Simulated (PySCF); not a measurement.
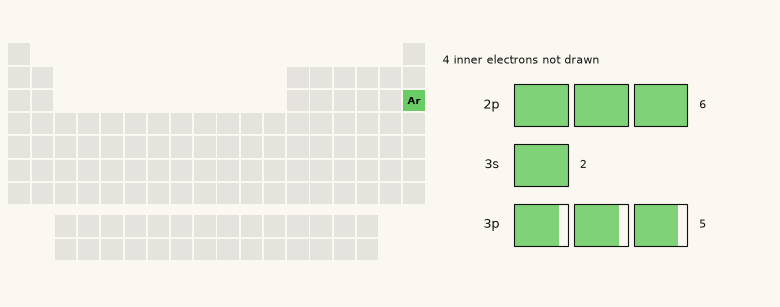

*Left, the place of argon in the periodic table; right, the outer shells of the nominal configuration: a box for each of the 2l + 1 orbitals, shaded by the share of the shell that is filled, with the electron count at the right.*

Atomic calculation for Ar⁺

- system: Ar⁺, configuration 1s2 2s2 2p6 3s2 3p5, multiplicity 2.
- method: unrestricted HF, def2-SVP, non-relativistic, point nucleus (PySCF)

**Input**
```python
from pyscf import gto, scf, dft, mp, cc
import basis_set_exchange as bse
mol = gto.M(atom="Ar 0 0 0", charge=1, spin=1, symmetry="D2h",
            basis=gto.basis.parse(bse.get_basis("def2-SVP", elements=["Ar"], fmt="nwchem", header=False)))
mf = scf.UHF(mol)
mf.irrep_nelec = {'Ag': (3, 3), 'B1u': (2, 2), 'B2u': (2, 2), 'B3u': (2, 1)}
mf.kernel()
```

The script is an equivalent of what the driver set up; the driver computed the properties (radii, ⟨L²⟩, response) afterwards. It also set what the script leaves out: max_cycle = 50, level_shift = 0.5, guess = minao. It held the occupations shell by shell, which the script's counts by irreducible representation don't always enforce.

Launched within a batch (the task file carries these settings):
```bash
OMP_NUM_THREADS=1 python <driver script> TASK.json OUT
```

**The program's output (extracts)**
```
damping factor = 0
level_shift factor = 0.5
DIIS = <class 'pyscf.scf.diis.CDIIS'>
diis_start_cycle = 1
diis_space = 10
diis_damp = 0
SCF conv_tol = 1e-09
SCF conv_tol_grad = None
number electrons alpha = 9  beta = 8
irrep_nelec {'Ag': (3, 3), 'B1g': (0, 0), 'B2g': (0, 0), 'B3g': (0, 0), 'B1u': (2, 2), 'B2u': (2, 2), 'B3u': (2, 1)}
alpha HOMO (B1u) = -0.554628499048047  LUMO (Ag) = 1.27295888788724

WARN: HOMO -0.554628499048047 >= LUMO -0.554628499048047

cycle= 1 E= -526.048571686714  delta_E= 0.525  |g|= 0.287  |ddm|= 0.775
alpha HOMO (B2u) = -1.10877938657378  LUMO (Ag) = 0.809733510666212
  HOMO = -1.07503296228  LUMO = -0.0747345762679  gap/eV = 27.21951
cycle= 2 E= -526.084985686654  delta_E= -0.0364  |g|= 0.0548  |ddm|= 0.311
alpha HOMO (B1u) = -1.04903147863818  LUMO (Ag) = 0.849793033499679
  HOMO = -1.01877041804  LUMO = -0.00359881596714  gap/eV = 27.62423
cycle= 3 E= -526.086206535805  delta_E= -0.00122  |g|= 0.0167  |ddm|= 0.0371
alpha HOMO (B2u) = -1.04649990325911  LUMO (Ag) = 0.850356997559798
  HOMO = -1.01797884884  LUMO = 0.000544653407856  gap/eV = 27.71544
cycle= 4 E= -526.086361273643  delta_E= -0.000155  |g|= 0.00518  |ddm|= 0.0141
alpha HOMO (B1u) = -1.04677415524627  LUMO (Ag) = 0.849893954310565
  HOMO = -1.01869223131  LUMO = 0.000668444429688  gap/eV = 27.73822
cycle= 5 E= -526.086377713282  delta_E= -1.64e-05  |g|= 0.00104  |ddm|= 0.00564
alpha HOMO (B1u) = -1.04678580775888  LUMO (Ag) = 0.849901877045429
  HOMO = -1.01862991912  LUMO = 0.000678173720733  gap/eV = 27.73679
cycle= 6 E= -526.086378423231  delta_E= -7.1e-07  |g|= 0.000238  |ddm|= 0.00137
alpha HOMO (B2u) = -1.04680114941659  LUMO (Ag) = 0.849901704331272
  HOMO = -1.01860338573  LUMO = 0.000675645756544  gap/eV = 27.73600
cycle= 7 E= -526.086378464763  delta_E= -4.15e-08  |g|= 5e-05  |ddm|= 0.000411
alpha HOMO (B1u) = -1.04680345976701  LUMO (Ag) = 0.84990135141539
  HOMO = -1.0186018739  LUMO = 0.00067530837116  gap/eV = 27.73594
cycle= 8 E= -526.086378466655  delta_E= -1.89e-09  |g|= 1.04e-05  |ddm|= 9.08e-05
alpha HOMO (B2u) = -1.04680393051168  LUMO (Ag) = 0.849901396909325
  HOMO = -1.01860152189  LUMO = 0.000675324368718  gap/eV = 27.73594
cycle= 9 E= -526.086378466739  delta_E= -8.41e-11  |g|= 2.1e-06  |ddm|= 1.91e-05
converged SCF energy = -526.086378466739  <S^2> = 0.75523546  2S+1 = 2.0052286
```

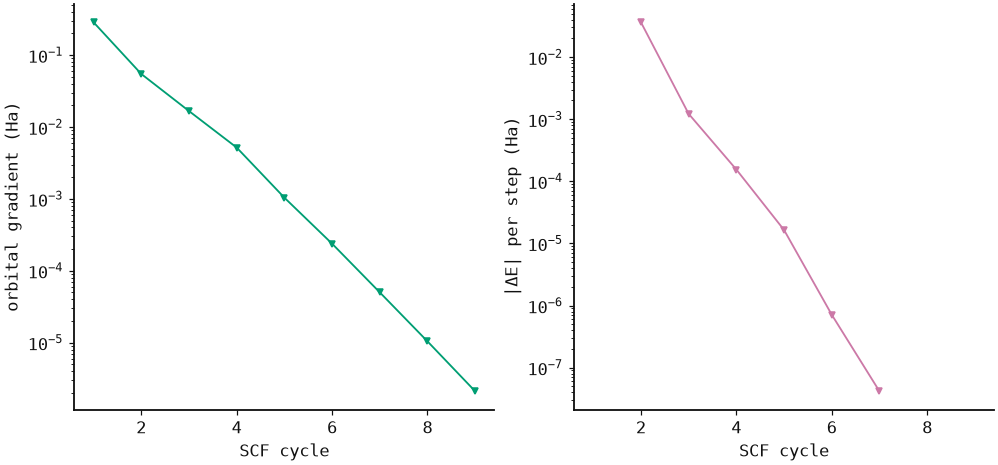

*Convergence: orbital gradient and change of the energy from step to step (the smallest changes aren't drawn) against the SCF cycle.*

The residual falls at every step. It goes from 0.29 to 2.1×10⁻⁶ in 9 steps.

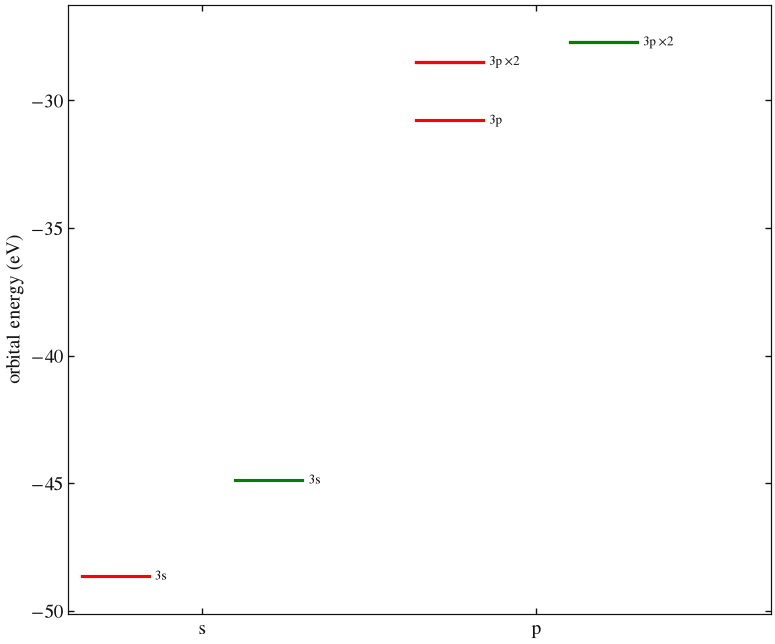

*Orbital energies of the mean field, from the top down to −48.7 eV, by angular momentum, α spin at the left of each column and β at the right; ×n counts the orbitals under one label.*

The highest filled orbital is 3p β at −27.7 eV, the lowest empty one p β at 0.0184 eV.

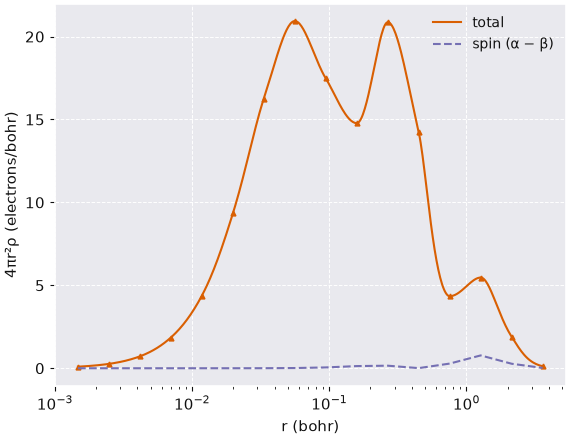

*Spherically averaged radial density 4πr²ρ of the mean field and its spin part; markers are the stored points, which are sparse, and the line is a monotone interpolation between them.*

The largest stored value is 20.9 electrons/bohr at r = 0.056 bohr. Root-mean-square radii of the shells: 1s 0.0999, 2p 0.417, 2s 0.449, 3s 1.49, 3p 1.71 bohr.

**Results in brief**

| quantity | value |
| --- | --- |
| outcome | converged |
| total energy | −526.086378 hartree |
| kinetic energy | 526.009561 hartree |
| −E/T (1 by the virial theorem at the basis-set limit) | 1.0001 |
| ⟨S²⟩ | 0.755 |
| ⟨L²⟩ | 2.02 |
| SCF iterations | 9 |
| hardware | 1 thread of Arm Neoverse N1, 40 GiB of memory available, shared host |

**Remarks**

To bear in mind: level shift left on, which raises the virtual orbital energies.

Time and hardware: the PySCF run behind this took 0.13 s of wall time on one thread of Arm Neoverse N1. The machine was shared with other jobs, which can slow a run. Work shared with other runs, such as the integrals, isn't counted.
